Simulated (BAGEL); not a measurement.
# HF/6-31G(d) (density fitting with qzvpp-jkfit, spherical functions) run of C2H2F2Si (SMILES C#C[SiH](F)F)

What is the vertical singlet–triplet gap of C2H2F2Si at HF/6-31G* (density fitting with qzvpp-jkfit, spherical functions)? 

The results are computed with BAGEL 1.2.2.

20 further runs of the same task are left out: 20 set aside as unsound or not needed.

**1. The structure to begin with**

C2H2F2Si has 7 atoms, charge 0, and is taken as a singlet. As SMILES, `C#C[SiH](F)F`. The shape is that of a PBE0-D4/def2-TZVP optimisation.

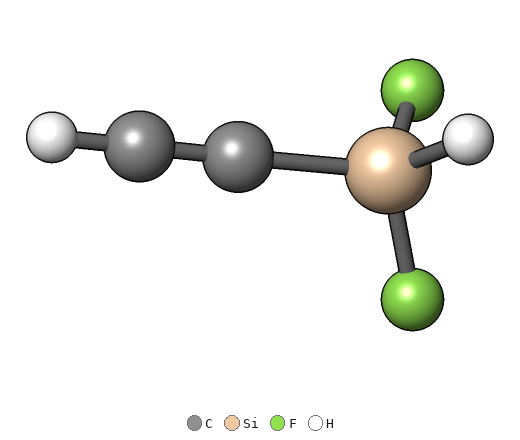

Viewed from a chosen angle; carbon grey, silicon light orange, fluorine green, hydrogen white.

**2. The energy at HF/6-31G(d) (density fitting with qzvpp-jkfit, spherical functions)**

Contents of input.json:

```json
{ "bagel" : [

{
  "title" : "molecule",
  "basis" : "6-31gs.json",
  "df_basis" : "qzvpp-jkfit",
  "angstrom" : true,
  "geometry" : [
    { "atom" : "C", "xyz" : [    0.018800,    0.918500,    1.732500 ] },
    { "atom" : "C", "xyz" : [   -0.002200,    0.352300,    0.669000 ] },
    { "atom" : "Si", "xyz" : [    0.043800,   -0.502700,   -0.922800 ] },
    { "atom" : "F", "xyz" : [   -0.825500,   -1.820800,   -0.828400 ] },
    { "atom" : "F", "xyz" : [   -0.609800,    0.422400,   -2.027000 ] },
    { "atom" : "H", "xyz" : [    0.030200,    1.420300,    2.673700 ] },
    { "atom" : "H", "xyz" : [    1.406000,   -0.858000,   -1.342700 ] }
  ]
},
{
  "title" : "hf"
},
{
  "title" : "print",
  "file" : "orbitals.molden",
  "orbitals" : true
}

]}
```

The basis set 6-31G* is read from a file made from the Basis Set Exchange's data (not shown).

Started as:

```console
$ BAGEL_NUM_THREADS=1 BAGEL input.json > input.out
```

The log of the run:

```text
* using 1 threads per process

  ===============================================================
  ===============================================================

  *** Geometry ***

  { "atom" : "C", "xyz" : [      0.035527,      1.735713,      3.273951 ] },
  { "atom" : "C", "xyz" : [     -0.004157,      0.665751,      1.264227 ] },
  { "atom" : "Si", "xyz" : [      0.082770,     -0.949965,     -1.743839 ] },
  { "atom" : "F", "xyz" : [     -1.559969,     -3.440813,     -1.565449 ] },
  { "atom" : "F", "xyz" : [     -1.152355,      0.798220,     -3.830475 ] },
  { "atom" : "H", "xyz" : [      0.057070,      2.683978,      5.052561 ] },
  { "atom" : "H", "xyz" : [      2.656955,     -1.621385,     -2.537335 ] },

  Number of auxiliary basis functions:      468

  Since a DF basis is specified, we compute 2- and 3-index integrals:
    o Being stored without compression. Storage requirement is 0.023 GB

  Number of basis functions:       78
  Number of electrons      :       46

    * METHOD: MOLECULE                             0.22

  *** RHF ***

  === Nuclear Repulsion ===
   210.9345430132

      * DIIS with orbital gradients will be used.

  === RHF iteration (6-31gs.json) ===
      0       -564.53288898          0.02283457           0.06
      1       -564.69805751          0.01321721           0.06
      2       -564.76968268          0.00165859           0.06
      3       -564.77095244          0.00064377           0.05
      4       -564.77112287          0.00015780           0.05
      5       -564.77113315          0.00002513           0.05
      6       -564.77113362          0.00000808           0.06
      7       -564.77113370          0.00000270           0.05
      8       -564.77113371          0.00000147           0.05
      9       -564.77113371          0.00000089           0.05
     10       -564.77113371          0.00000041           0.05
     11       -564.77113371          0.00000017           0.05
     12       -564.77113371          0.00000005           0.05
     13       -564.77113371          0.00000002           0.05
     14       -564.77113371          0.00000001           0.05
    * SCF iteration converged.

    * Permanent dipole moment:
           (   -0.546411,    -0.345447,    -0.745300) a.u.

    * METHOD: HF                                   0.97

    * METHOD: PRINT                                0.02

  ===============================================================
```

It took 1.4 s on 1 thread of Arm Neoverse V1, shared host; peak memory 0.11 GiB.

**3. The triplet at the same level**

Contents of hf.json:

```json
{ "bagel" : [

{
  "title" : "molecule",
  "basis" : "6-31gs.json",
  "df_basis" : "qzvpp-jkfit",
  "angstrom" : true,
  "geometry" : [
    { "atom" : "C", "xyz" : [    0.018800,    0.918500,    1.732500 ] },
    { "atom" : "C", "xyz" : [   -0.002200,    0.352300,    0.669000 ] },
    { "atom" : "Si", "xyz" : [    0.043800,   -0.502700,   -0.922800 ] },
    { "atom" : "F", "xyz" : [   -0.825500,   -1.820800,   -0.828400 ] },
    { "atom" : "F", "xyz" : [   -0.609800,    0.422400,   -2.027000 ] },
    { "atom" : "H", "xyz" : [    0.030200,    1.420300,    2.673700 ] },
    { "atom" : "H", "xyz" : [    1.406000,   -0.858000,   -1.342700 ] }
  ]
},
{ "title" : "uhf", "nopen" : 2 },
{ "title" : "print", "file" : "orbitals.molden", "orbitals" : true }

]}
```

The basis set 6-31G* is read from a file made from the Basis Set Exchange's data (not shown).

Started as:

```console
$ BAGEL_NUM_THREADS=1 BAGEL hf.json > hf.out
```

The log of the run:

```text
* using 1 threads per process

  ===============================================================
  ===============================================================

  *** Geometry ***

  { "atom" : "C", "xyz" : [      0.035527,      1.735713,      3.273951 ] },
  { "atom" : "C", "xyz" : [     -0.004157,      0.665751,      1.264227 ] },
  { "atom" : "Si", "xyz" : [      0.082770,     -0.949965,     -1.743839 ] },
  { "atom" : "F", "xyz" : [     -1.559969,     -3.440813,     -1.565449 ] },
  { "atom" : "F", "xyz" : [     -1.152355,      0.798220,     -3.830475 ] },
  { "atom" : "H", "xyz" : [      0.057070,      2.683978,      5.052561 ] },
  { "atom" : "H", "xyz" : [      2.656955,     -1.621385,     -2.537335 ] },

  Number of auxiliary basis functions:      468

  Since a DF basis is specified, we compute 2- and 3-index integrals:
    o Being stored without compression. Storage requirement is 0.023 GB

  Number of basis functions:       78
  Number of electrons      :       46

    * METHOD: MOLECULE                             0.22

  *** Open-shell HF ***

  === Nuclear Repulsion ===
   210.9345430132

      * DIIS with orbital gradients will be used.

  === UHF iteration (6-31gs.json) ===
      0       -564.31004827          0.04428663           0.12
      1       -564.49480448          0.02626475           0.12
      2       -564.55014440          0.01548160           0.12
      3       -564.57781350          0.00157683           0.12
      4       -564.57941965          0.00077480           0.11
      5       -564.57996896          0.00048003           0.12
      6       -564.58025015          0.00015788           0.12
      7       -564.58027718          0.00006833           0.11
      8       -564.58028309          0.00003801           0.11
      9       -564.58028510          0.00001844           0.11
     10       -564.58028576          0.00000873           0.11
     11       -564.58028586          0.00000641           0.11
     12       -564.58028594          0.00000483           0.11
     13       -564.58028598          0.00000387           0.11
     14       -564.58028601          0.00000381           0.11
     15       -564.58028602          0.00000391           0.11
     16       -564.58028599          0.00000316           0.12
     17       -564.58028597          0.00000141           0.12
     18       -564.58028597          0.00000059           0.12
     19       -564.58028597          0.00000040           0.12
     20       -564.58028597          0.00000029           0.12
     21       -564.58028597          0.00000022           0.12
     22       -564.58028597          0.00000010           0.11
     23       -564.58028597          0.00000005           0.12
     24       -564.58028597          0.00000005           0.11
     25       -564.58028597          0.00000005           0.12
     26       -564.58028597          0.00000004           0.12
     27       -564.58028597          0.00000004           0.12
     28       -564.58028597          0.00000003           0.12
     29       -564.58028597          0.00000002           0.12
     30       -564.58028597          0.00000002           0.12
     31       -564.58028597          0.00000002           0.11
     32       -564.58028597          0.00000001           0.12
     33       -564.58028597          0.00000001           0.12
     34       -564.58028597          0.00000001           0.12
     35       -564.58028597          0.00000001           0.12
     36       -564.58028597          0.00000001           0.12
     37       -564.58028597          0.00000001           0.11
     38       -564.58028597          0.00000001           0.11
    * SCF iteration converged.

    * S^2 (UHF) is 2.0167

    * Permanent dipole moment:
           (   -0.527949,    -0.493729,    -1.019473) a.u.

    * METHOD: UHF                                  4.65

    * METHOD: PRINT                                0.02

  ===============================================================
```

Wall time 5.1 s (1 thread of Arm Neoverse V1, shared host); peak memory 0.11 GiB.

**4. Summary of results**

Level: HF/6-31G* (density fitting with qzvpp-jkfit, spherical functions).

```
                                        quantity          value
                           singlet: total energy  -564.77113 Eh
                          singlet: dipole moment         2.51 D
                            singlet: HOMO energy      -11.52 eV
                            singlet: LUMO energy        3.37 eV
                          singlet: HOMO–LUMO gap       14.89 eV
                           triplet: total energy  -564.58029 Eh
                          triplet: dipole moment         3.18 D
                                   triplet: ⟨S²⟩          2.017
vertical energy of the triplet above the singlet       5.193 eV
```

**Reading.** At this shape the triplet lies 5.19 eV (501 kJ/mol) above the singlet.
